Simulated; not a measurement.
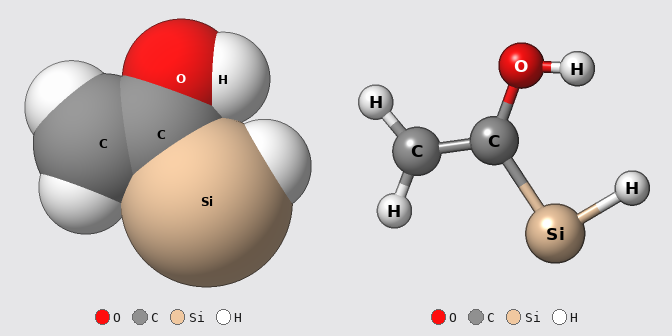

Two views of one molecule.

The geometry was computed by an optimisation with PBE0-D4/def2-TZVP. No frequency run is at hand to confirm it as a minimum.

Give the formula.

C₂H₄OSi, 8 atoms: 2 carbon, 4 hydrogen, 1 oxygen and 1 silicon.

Which point group does it belong to?

Cs.

More results for the same structure follow; atom numbers are the same in all pictures, views and colours differ.

## Dipole moment

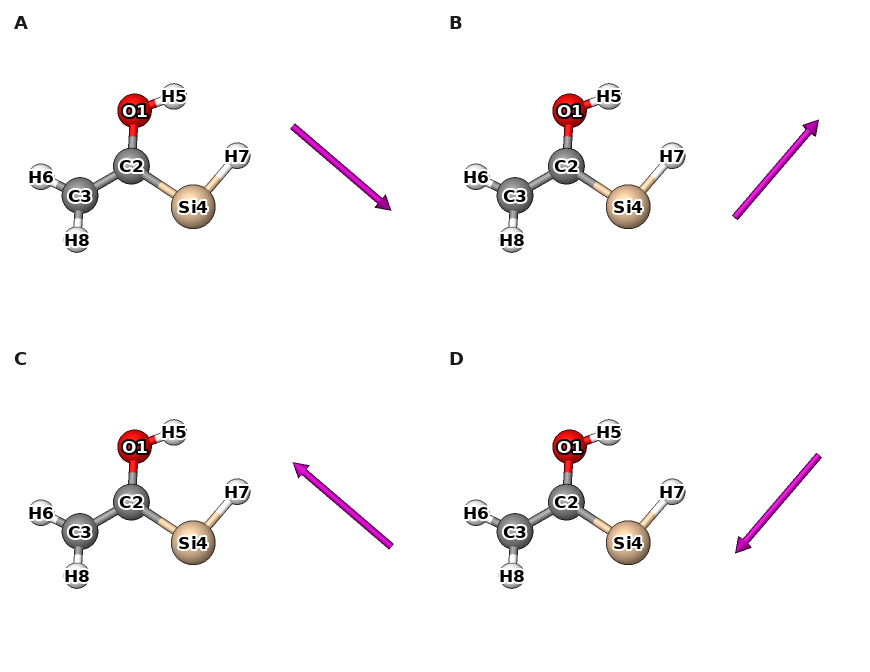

The same molecule four times, each with an arrow. No frequency run is at hand to confirm it as a minimum. Properties computed with RKS PBE0-D4/def2-TZVP.

Which arrow points along the dipole moment, from the negative to the positive end?

B. The dipole moment is 0.37 D; it points from the side of H8 to the side of H5 (the outermost atoms at the two ends).

## Electronic properties

No frequency run is at hand to confirm it as a minimum. Properties computed with RKS PBE0-D4/def2-TZVPP.

Computed properties:

- HOMO energy (Kohn–Sham orbital): −6.74 eV
- LUMO energy (Kohn–Sham orbital): −2.90 eV
- HOMO–LUMO gap: 3.84 eV
- dispersion correction: −13.2 kJ/mol

## Charges

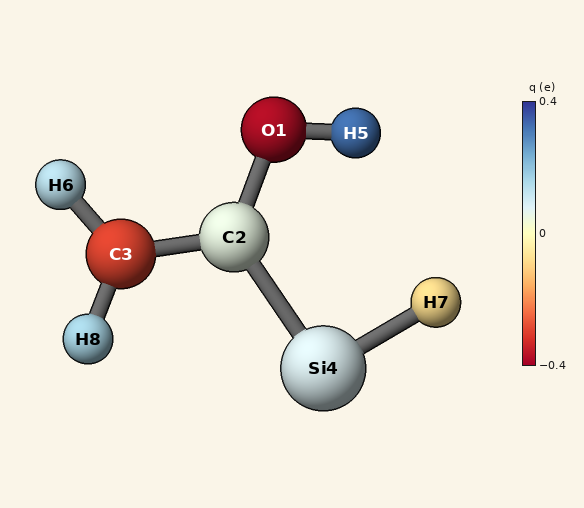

Atoms are coloured by their Mulliken charges. No frequency run is at hand to confirm it as a minimum. Level of theory: RKS PBE0-D4/def2-TZVP.

Which atom carries the highest charge (most positive or least negative)?

H5 (0.32 e).

And the lowest?

O1 (−0.37 e).

List the Mulliken charges.

| atom | value (e) |
| --- | --- |
| O1 | −0.37 |
| C2 | 0.05 |
| C3 | −0.29 |
| Si4 | 0.08 |
| H5 | 0.32 |
| H6 | 0.13 |
| H7 | −0.08 |
| H8 | 0.16 |

Mulliken values depend strongly on the basis set and can even reverse the polarity of a bond.

Wall-clock times with 8 atoms in the input: PBE0-D4/def2-TZVPP, 1.9 s; PBE0-D4/def2-TZVP, 16 s. They ran on 2 threads of Intel Xeon Platinum 8488C. Launch command: `dft run in.yaml --threads 2 --pin off --events-out ev --progress --plain --max-ram 4352MiB`. This isn't a like-for-like benchmark. The hosts were shared, and the program was a development build.
